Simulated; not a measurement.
**SiH₃: geometry relaxation**

SiH₃, multiplicity 2, computed with PBE0/def2-SVP, UKS.

Figures and captions count atoms from 1; the log counts them from 0 in places.

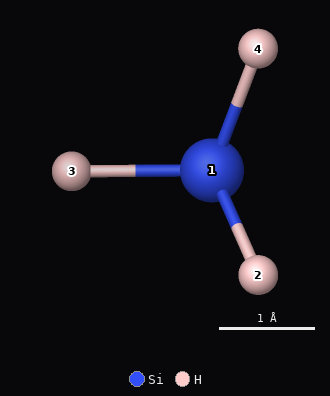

The input geometry (ball-and-stick view, seen at a tilt; atoms are numbered from 1 in the order of the input). Bond lengths as drawn: H–Si 1.48 to 1.49 Å.

Input file:
```yaml
crystal:
  periodic: [false, false, false]
  atoms:
    - {symbol: Si, position_ang: [0.692900, -0.617800, -1.237300]}
    - {symbol: H, position_ang: [0.397600, -2.076100, -1.200500]}
    - {symbol: H, position_ang: [2.150200, -0.383200, -1.324900]}
    - {symbol: H, position_ang: [-0.002200, -0.049200, -2.424100]}
basis:
  gaussian:
    orbitals: def2-SVP
magnetization:
  spin_polarized: true
  initial_magnetization: 1
hamiltonian:
  xc: pbe0
relax: {}
```

Command:
```bash
dft run input.yaml --threads 1 --pin off --max-ram 3480MiB --events-out events.jsonl --progress --plain --runs-dir runs
```

Output:
```
The last accepted step is kept in runs//last_step.txt (removed where the run ends without a failure and the disk answers)
Functional definition: PBE0
  name "PBE0"
  parameter a = 0.25
  parameter kappa = 0.804
  parameter beta = 0.06672455060314922
  exchange = (1 - a)*pbe_x(kappa = kappa, mu = beta*pi^2/3) + a*exact_x
  correlation = pbe_c(beta = beta)
338 factors; integrals over basis functions are off by at most 1.6e-4 eV
mean field evaluation 1: about -7918.4464 eV, gradient 5.2e0 eV
mean field evaluation 2: about -7918.6598 eV, gradient 1.6e0 eV
mean field evaluation 4: about -7918.6851 eV, gradient 6.1e-2 eV
mean field evaluation 8: about -7918.6852 eV, gradient 9.3e-4 eV
mean field -7918.68515545 eV, -291.0063119853 hartree, gradient 6.2e-5 eV, S^2 0.752239; 0 other end points of the search recorded, 0 dependent functions left out
the calculation of the forces begins
reference -7918.68517472 eV, -291.0063126933 hartree; 9, 8 occupied and 24, 25 virtual orbitals, 338 factors
relax step   1: F+E_penalty+E_count = -7918.68515545 eV  Δ(F+E_penalty+E_count) = +0.000e0 eV  max|allowed force component| = 2.963e-1 eV/Å  Δτ_max = 0.0000 Å  (20 SCF iters, accepted)
these checks for a lower state are left out or cut short: starts, cluster_reference, orbital_swaps, neighbouring_geometries, increment
338 factors; integrals over basis functions are off by at most 1.6e-4 eV
mean field evaluation 16: about -7918.6970 eV, gradient 1.8e-5 eV
mean field -7918.69699149 eV, -291.0067469518 hartree, gradient 1.8e-5 eV, S^2 0.752507; 0 other end points of the search recorded, 0 dependent functions left out
the calculation of the forces begins
reference -7918.69701066 eV, -291.0067476560 hartree; 9, 8 occupied and 24, 25 virtual orbitals, 338 factors
relax step   2: F+E_penalty+E_count = -7918.69699149 eV  Δ(F+E_penalty+E_count) = -1.184e-2 eV  max|allowed force component| = 6.010e-2 eV/Å  Δτ_max = 0.0439 Å  (22 SCF iters, accepted)
these checks for a lower state are left out or cut short: starts, cluster_reference, orbital_swaps, neighbouring_geometries, increment
338 factors; integrals over basis functions are off by at most 1.7e-4 eV
mean field -7918.69748617 eV, -291.0067651309 hartree, gradient 1.2e-5 eV, S^2 0.752402; 0 other end points of the search recorded, 0 dependent functions left out
the calculation of the forces begins
reference -7918.69750538 eV, -291.0067658369 hartree; 9, 8 occupied and 24, 25 virtual orbitals, 338 factors
relax step   3: F+E_penalty+E_count = -7918.69748617 eV  Δ(F+E_penalty+E_count) = -4.947e-4 eV  max|allowed force component| = 5.378e-2 eV/Å  Δτ_max = 0.0144 Å  (21 SCF iters, accepted)
these checks for a lower state are left out or cut short: starts, cluster_reference, orbital_swaps, neighbouring_geometries, increment
338 factors; integrals over basis functions are off by at most 1.7e-4 eV
mean field -7918.69773566 eV, -291.0067742993 hartree, gradient 1.4e-5 eV, S^2 0.752435; 0 other end points of the search recorded, 0 dependent functions left out
the calculation of the forces begins
reference -7918.69775485 eV, -291.0067750046 hartree; 9, 8 occupied and 24, 25 virtual orbitals, 338 factors
relax step   4: F+E_penalty+E_count = -7918.69773566 eV  Δ(F+E_penalty+E_count) = -2.495e-4 eV  max|allowed force component| = 4.675e-3 eV/Å  Δτ_max = 0.0048 Å  (19 SCF iters, accepted)
338 factors; integrals over basis functions are off by at most 1.7e-4 eV
mean field evaluation 32: about -7918.6790 eV, gradient 1.4e0 eV
```

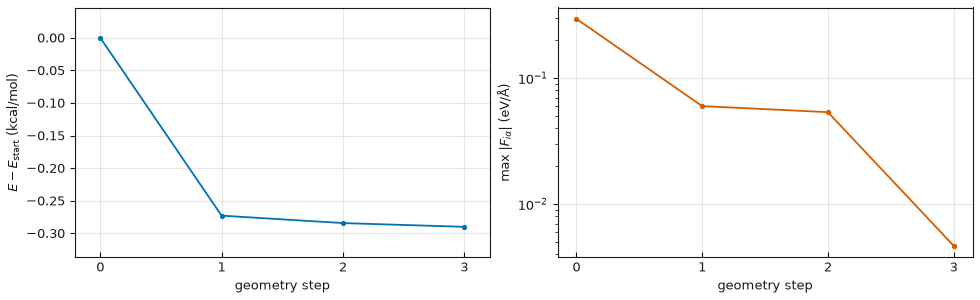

Progress of the relaxation, step by step (the first geometry is step 0 here and step 1 in the log).

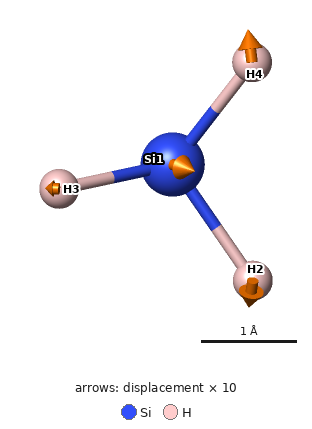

The starting structure with the displacements as orange arrows, magnified 10 times (ball-and-stick view, seen at a tilt). The two geometries are laid on each other by the best rigid fit. After 3 geometry steps the energy has fallen by 0.29 kcal/mol. The largest force component goes from 0.3 to 0.0047 eV/Å. The largest moves after the best rigid fit, 0.035 Å, are those of H2 and H4. Largest moves by element: H 0.035 Å, Si 0.035 Å. Among the contacts that change: Si1–H3 1.479 → 1.494 Å, Si1–H2 1.488 → 1.494 Å. Among the angles that change: H2–Si1–H4 107.5° → 111.3°. (Atoms are counted from 1 in the order of the input.)

```
mean field -7918.69773566 eV, -291.0067742993 hartree, gradient 1.4e-5 eV, S^2 0.752435; 1 other end points of the search recorded, 0 dependent functions left out
the calculation of the forces begins
reference -7918.69775485 eV, -291.0067750046 hartree; 9, 8 occupied and 24, 25 virtual orbitals, 338 factors
Total energy: -7918.69775485 eV, -291.0067750046 hartree
Atom 0 at     0.689866    -0.636020    -1.266459 Å, force    -0.001224    -0.002054    -0.002972 eV/Å
Atom 1 at     0.399708    -2.098722    -1.173419 Å, force     0.000651     0.004675    -0.000663 eV/Å
Atom 2 at     2.160134    -0.375882    -1.315984 Å, force    -0.001462    -0.000253     0.000054 eV/Å
Atom 3 at    -0.011209    -0.015676    -2.430938 Å, force     0.002036    -0.002368     0.003581 eV/Å
Dipole moment:    -0.002339     0.002851     0.005486 e Å
```

Trajectory as extended XYZ (Å, eV, eV/Å), 4 frames, from step=1 to step=4:
```
4
Properties=species:S:1:pos:R:3:forces:R:3 step=1 energy=-7918.68516
Si    0.6929   -0.6178   -1.2373   -0.2270  -0.1300  -0.1389
H     0.3976   -2.0761   -1.2005   -0.0026  -0.1382   0.1459
H     2.1502   -0.3832   -1.3249    0.2963   0.0840   0.0425
H    -0.0022   -0.0492   -2.4241   -0.0667   0.1841  -0.0495
4
Properties=species:S:1:pos:R:3:forces:R:3 step=2 energy=-7918.69699
Si    0.6919   -0.6406   -1.2747   -0.0601   0.0094   0.0358
H     0.4004   -2.1037   -1.1665    0.0054   0.0427  -0.0365
H     2.1592   -0.3746   -1.3136    0.0316  -0.0042  -0.0173
H    -0.0131   -0.0074   -2.4320    0.0231  -0.0479   0.0180
4
Properties=species:S:1:pos:R:3:forces:R:3 step=3 energy=-7918.69749
Si    0.6881   -0.6340   -1.2625    0.0263  -0.0273  -0.0538
H     0.4000   -2.0998   -1.1747    0.0039   0.0419   0.0059
H     2.1614   -0.3763   -1.3172   -0.0446  -0.0029   0.0097
H    -0.0110   -0.0162   -2.4325    0.0145  -0.0117   0.0382
4
Properties=species:S:1:pos:R:3:forces:R:3 step=4 energy=-7918.69774
Si    0.6899   -0.6360   -1.2665   -0.0012  -0.0021  -0.0030
H     0.3997   -2.0987   -1.1734    0.0007   0.0047  -0.0007
H     2.1601   -0.3759   -1.3160   -0.0015  -0.0003   0.0001
H    -0.0112   -0.0157   -2.4309    0.0020  -0.0024   0.0036
```

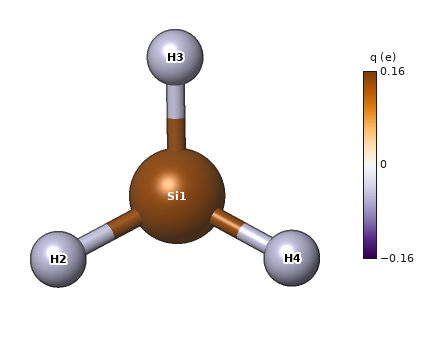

Mulliken charges, as the colour of each atom (ball-and-stick view, seen on its broad side; atoms are numbered from 1 in the order of the input). By element: Si +0.15 and H −0.05 e.

Key numbers:

| quantity | value |
| --- | --- |
| outcome | converged |
| total energy | −291.006775 hartree |
| basis functions | 33 |
| largest force | 0.005 eV/Å |
| ⟨S²⟩ | 0.752 |
| SCF solution under orbital rotations | stable |
| dipole moment | 0.03 D |
| hardware | 1 thread of AMD EPYC (Zen 3), 32 GiB of memory available, shared host |
| wall time | 3.6 s |
| peak memory | 0.11 GiB |
